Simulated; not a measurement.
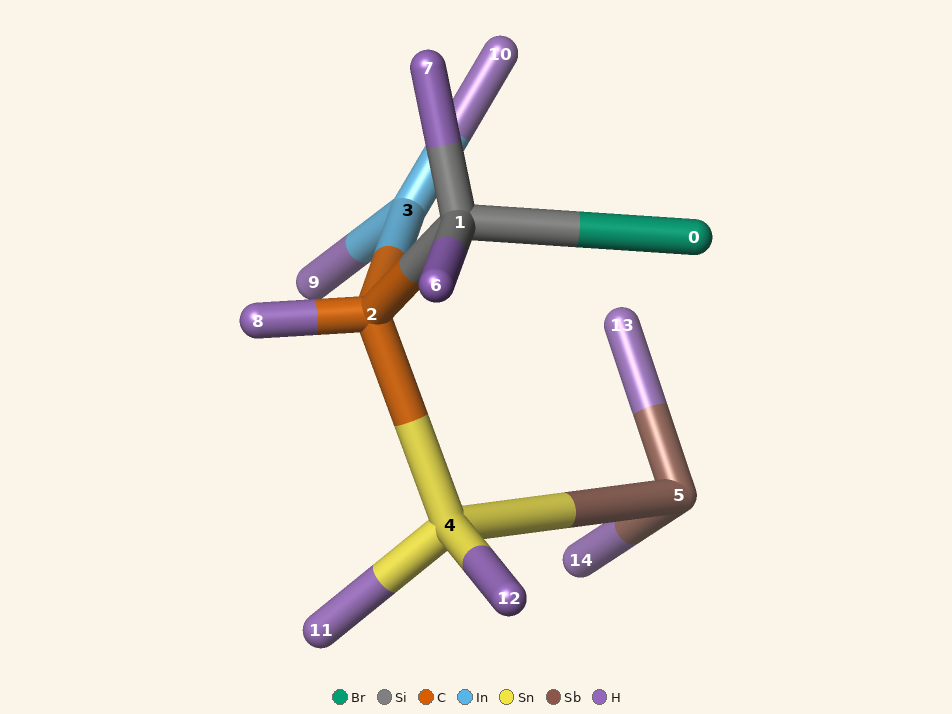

The structure as it stands in the input. Atoms are numbered from 0, in the order of the input.

Input:

```yaml
crystal:
  periodic: [false, false, false]
  atoms:
    - {symbol: Br, position_ang: [-1.611429, -2.098312, 1.001446]}
    - {symbol: Si, position_ang: [0.625586, -1.855375, 1.074716]}
    - {symbol: C, position_ang: [1.029661, -0.263241, 0.271382]}
    - {symbol: In, position_ang: [0.521378, -0.244366, -1.869485]}
    - {symbol: Sn, position_ang: [-0.079059, 1.371934, 1.115767]}
    - {symbol: Sb, position_ang: [-2.442536, 1.461915, -0.415824]}
    - {symbol: H, position_ang: [0.973384, -1.938896, 2.517848]}
    - {symbol: H, position_ang: [1.179174, -3.044804, 0.377224]}
    - {symbol: H, position_ang: [2.095340, -0.030223, 0.378809]}
    - {symbol: H, position_ang: [1.029195, 1.166401, -2.717609]}
    - {symbol: H, position_ang: [-0.069399, -1.692903, -2.582663]}
    - {symbol: H, position_ang: [0.812028, 2.822754, 0.955802]}
    - {symbol: H, position_ang: [-0.474024, 1.122599, 2.762779]}
    - {symbol: H, position_ang: [-1.706023, 0.403017, -1.575383]}
    - {symbol: H, position_ang: [-1.883286, 2.819500, -1.294818]}
basis:
  gaussian: {orbitals: def2-SVP}
magnetization: {spin_polarized: true, initial_magnetization: 0}
hamiltonian: {xc: {name: BLYP}, dispersion: d3bj}
md: {timestep: 0.5 fs, n_steps: 30, ensemble: nvt_langevin, temperature: 1500, initial_velocities: maxwell_boltzmann, friction: 0.01, seed: 658}
```

Command:

```sh
dft run in.yaml --threads 4 --pin off --events-out ev --progress --plain --max-ram 66560MiB --backend cuda --devices 0, --max-vram 37GiB
```

Output (its end):

```
mean field -96631.64415788 eV, -3551.1474235210 hartree, gradient 1.8e-5 eV, S^2 0.000000; 1 other end points of the search recorded, 0 dependent functions left out
the calculation of the forces begins
reference -96631.64464217 eV, -3551.1474413184 hartree; 65, 65 occupied and 122, 122 virtual orbitals, 2144 factors
md step    30: t =    15.00 fs  T =   679.7 K  F+E_penalty+E_count = -96633.12118806 eV  E_kin = 1.317849 eV  (35 SCF iters, 3 dispersion substeps)
Total energy: -96633.12167235 eV, -3551.2017211766 hartree
Atom 0 at    -1.524466    -2.090740     0.984588 Å, force    -0.328590    -0.379669     0.217137 eV/Å
Atom 1 at     0.729181    -1.971145     1.089143 Å, force     0.431590     1.220094    -1.576945 eV/Å
Atom 2 at     1.115966    -0.298896     0.068549 Å, force     1.104179    -1.002553     3.258989 eV/Å
Atom 3 at     0.497753    -0.259812    -1.867378 Å, force    -1.282649     0.666941    -2.464297 eV/Å
Atom 4 at    -0.136295     1.399099     1.093719 Å, force     1.189150    -0.793677    -0.802048 eV/Å
Atom 5 at    -2.456479     1.453313    -0.380325 Å, force    -2.292557    -0.325650     1.757011 eV/Å
Atom 6 at     1.193702    -1.521220     2.369229 Å, force     0.154144    -0.111183     1.476238 eV/Å
Atom 7 at     1.321022    -3.366896     0.817009 Å, force    -0.274158     0.645730    -0.200231 eV/Å
Atom 8 at     2.206315    -0.066210     0.267188 Å, force    -0.637627     0.067445    -0.051835 eV/Å
Atom 9 at     0.427029     1.292710    -2.811398 Å, force     0.331295    -0.631639     0.095919 eV/Å
Atom 10 at    -0.526451    -1.653387    -2.160365 Å, force     0.165296    -0.154368    -0.456959 eV/Å
Atom 11 at     1.006280     2.707744     0.974956 Å, force    -0.253755     0.046558     0.442936 eV/Å
Atom 12 at    -1.134868     0.767739     2.323317 Å, force     0.510786     0.050656     0.983318 eV/Å
Atom 13 at    -1.737656     0.518341    -1.495348 Å, force     0.559303    -1.638148    -1.092366 eV/Å
Atom 14 at    -1.923622     2.491863    -1.454888 Å, force     0.623594     2.339463    -1.586867 eV/Å
Dipole moment:     0.341938     0.217157     0.293962 e Å
```

The run converged.

Time and hardware: the run behind this (15 atoms in its input) took 48 s of wall time on one NVIDIA H100 GPU, with 4 threads of AMD EPYC 7R13. The host and GPU were shared, and the program was a development build.
